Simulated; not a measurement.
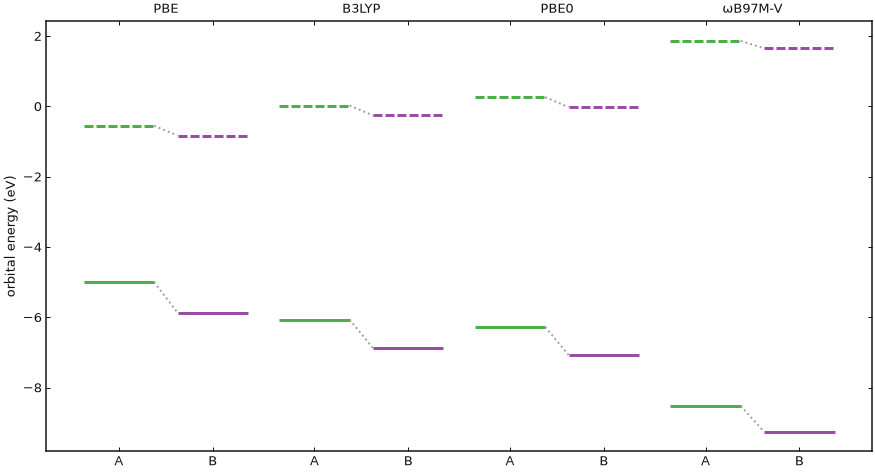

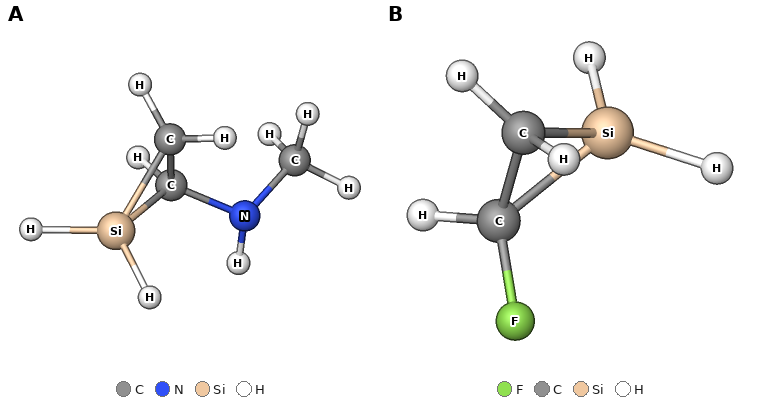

One change: A, C₃H₉NSi (SMILES CN[C@@H]1C[SiH2]1), becomes B, C₂H₅FSi (SMILES F[C@H]1C[SiH2]1). CH₄N (bound through N) on C is replaced by F. HOMO (solid) and LUMO (dashed) computed in def2-TZVPP at PBE0-D4/def2-TZVP geometries, both minima by their frequencies, gas phase. Empty levels above zero depend strongly on the basis.

**What does the change do to HOMO and LUMO?**

PBE: the HOMO falls by 0.87 eV, the LUMO falls by 0.28 eV, and the separation goes from 4.45 to 5.04 eV. B3LYP: the HOMO falls by 0.81 eV, the LUMO falls by 0.28 eV, and the separation goes from 6.09 to 6.62 eV. PBE0: the HOMO falls by 0.80 eV, the LUMO falls by 0.28 eV, and the separation goes from 6.53 to 7.06 eV. ωB97M-V: the HOMO falls by 0.74 eV, the LUMO falls by 0.21 eV, and the separation goes from 10.39 to 10.91 eV.

**Do the functionals agree on the effect?**

They agree on the direction for both levels; the HOMO shift lies between −0.87 and −0.74 eV and the LUMO shift between −0.28 and −0.21 eV, while the separations themselves differ by up to 5.9 eV between functionals.

Note: one conformer of each flexible molecule.
